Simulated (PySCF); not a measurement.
# Run report: C2H11Ge2N, NMR shielding calculation

The run: NMR shielding calculation of C2H11Ge2N. Method and program: GIAO HSE06/def2-TZVP NMR shielding, non-relativistic, gas phase (PySCF 2.14.0).

Some settings of this run were made unusual or wrong on purpose. The geometry comes from this level: GFN2-xTB. Figures and captions count atoms from 1; the log counts them from 0 in places.

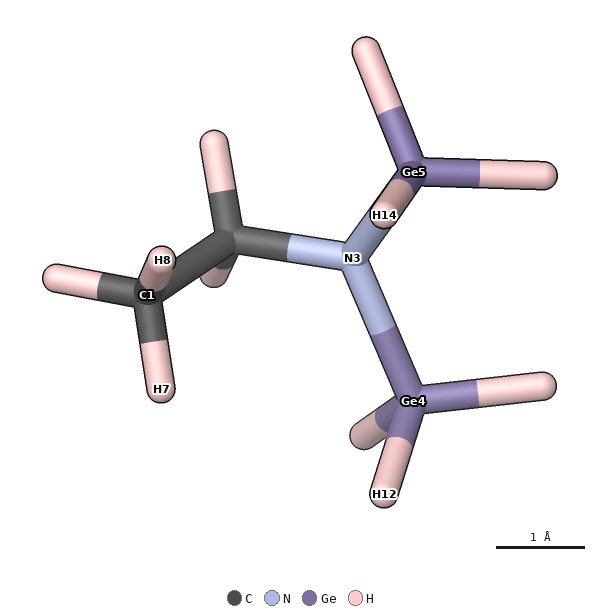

The structure as given in the input (stick view, seen at a tilt; atoms are numbered from 1 in the order of the input). Sticks mark near contacts.

## Outcome

```tsv
quantity	value
outcome	converged
total energy	−4290.931103 hartree
HOMO	−6.17 eV
LUMO	−0.04 eV
dipole moment	0.58 D
isotropic shielding, C	133.5 to 168.4 ppm
isotropic shielding, N	247.2 ppm
isotropic shielding, Ge	1477.9 to 1478.1 ppm
isotropic shielding, H	26.9 to 30.9 ppm
hardware	1 CPU thread, shared host
wall time	2.2 min
peak memory	1.2 GiB
```

Some settings of this run were drawn to be unusual or wrong. It converged; results that depend on the unusual settings are not reference values. Spin–orbit coupling is left out, which matters for the heavy atoms.

## Input
```
{"job": {"kind": "nmr", "xc": "HSE06", "basis": "def2-TZVP", "pop": false, "scf": {"guess": "random", "max_cycle": 89}}, "charge": 0, "multiplicity": 1}
C     -1.804784    -0.217481     0.748982
C     -1.010440     0.161387    -0.494345
N      0.426971     0.153048    -0.287858
Ge     1.258091    -1.469753    -0.225585
Ge     1.152799     1.558470     0.620942
H     -2.872279    -0.194498     0.541937
H     -1.527535    -1.220413     1.075648
H     -1.585306     0.482802     1.555482
H     -1.307487     1.166129    -0.820383
H     -1.247162    -0.541012    -1.303255
H      0.620811    -2.299257    -1.300218
H      1.128020    -2.197048     1.090492
H      2.707374    -1.218253    -0.485328
H      0.990121     1.493212     2.119576
H      2.613192     1.569597     0.307458
H      0.450014     2.782014     0.112528
```

The first line tells a small driver script what to run in PySCF; the rest is the geometry in Å.

Launch command:
```bash
OMP_NUM_THREADS=1 python <driver script> task.json out
```

## Output
```
start from random orthonormal orbitals
final grid: 118576 points
cycle   1  E = -4057.4186485826  dE = -2.907e+03  |g| = 1.765e+01  |ddm| = 1.705e+03
cycle   2  E = -3407.9090536679  dE =  6.495e+02  |g| = 3.914e+01  |ddm| = 3.699e+02
cycle   3  E = -3911.7329789687  dE = -5.038e+02  |g| = 3.091e+01  |ddm| = 3.205e+02
cycle   4  E = -4151.6266840558  dE = -2.399e+02  |g| = 2.090e+01  |ddm| = 4.922e+02
cycle   5  E = -4282.3211243558  dE = -1.307e+02  |g| = 5.573e+00  |ddm| = 1.457e+02
cycle   6  E = -4222.1376237167  dE =  6.018e+01  |g| = 1.077e+01  |ddm| = 3.878e+01
cycle   7  E = -4288.5604503683  dE = -6.642e+01  |g| = 3.109e+00  |ddm| = 3.899e+01
cycle   8  E = -4289.2993222559  dE = -7.389e-01  |g| = 2.787e+00  |ddm| = 9.218e+00
cycle   9  E = -4290.8032198916  dE = -1.504e+00  |g| = 1.062e+00  |ddm| = 1.852e+00
cycle  10  E = -4290.8861177513  dE = -8.290e-02  |g| = 4.857e-01  |ddm| = 5.951e-01
cycle  11  E = -4290.9282167462  dE = -4.210e-02  |g| = 1.578e-01  |ddm| = 3.916e-01
cycle  12  E = -4290.9301651651  dE = -1.948e-03  |g| = 7.066e-02  |ddm| = 1.102e-01
cycle  13  E = -4290.9310309974  dE = -8.658e-04  |g| = 1.760e-02  |ddm| = 5.036e-02
cycle  14  E = -4290.9310960870  dE = -6.509e-05  |g| = 5.118e-03  |ddm| = 1.516e-02
cycle  15  E = -4290.9311030981  dE = -7.011e-06  |g| = 8.388e-04  |ddm| = 6.706e-03
cycle  16  E = -4290.9311032989  dE = -2.009e-07  |g| = 2.291e-04  |ddm| = 1.216e-03
cycle  17  E = -4290.9311033140  dE = -1.502e-08  |g| = 5.618e-05  |ddm| = 2.574e-04
cycle  18  E = -4290.9311033146  dE = -6.066e-10  |g| = 1.951e-05  |ddm| = 4.455e-05
converged SCF energy = -4290.9311033146

GIAO shielding tensors (ppm)
atom      isotropic    diamagn.    paramagn.     s11        s22        s33       span
  0 C      168.393     246.640     -78.247    155.137    164.859    185.183     30.046
  1 C      133.541     240.977    -107.436    114.095    117.131    169.397     55.302
  2 N      247.189     310.152     -62.964    230.992    231.287    279.287     48.295
  3 Ge    1477.947    2761.404   -1283.457   1341.797   1395.443   1696.601    354.805
  4 Ge    1478.144    2761.323   -1283.179   1341.624   1395.528   1697.279    355.655
  5 H       30.851      30.381       0.469     26.904     27.368     38.280     11.376
  6 H       30.745      31.150      -0.405     26.218     31.116     34.901      8.683
  7 H       30.744      31.145      -0.401     26.214     31.119     34.898      8.684
  8 H       28.653      30.962      -2.309     23.451     28.015     34.492     11.041
  9 H       28.651      30.991      -2.339     23.441     28.005     34.508     11.067
 10 H       27.412      30.153      -2.742     20.917     22.678     38.640     17.723
 11 H       26.937      30.031      -3.094     19.957     22.574     38.279     18.322
 12 H       27.382      30.019      -2.637     20.106     23.556     38.485     18.379
 13 H       26.944      29.974      -3.030     19.950     22.589     38.293     18.342
 14 H       27.382      29.950      -2.568     20.114     23.550     38.481     18.367
 15 H       27.413      30.064      -2.651     20.909     22.678     38.652     17.744
```

Hardware used: one thread of Arm Neoverse V2. The machine was shared with other jobs.
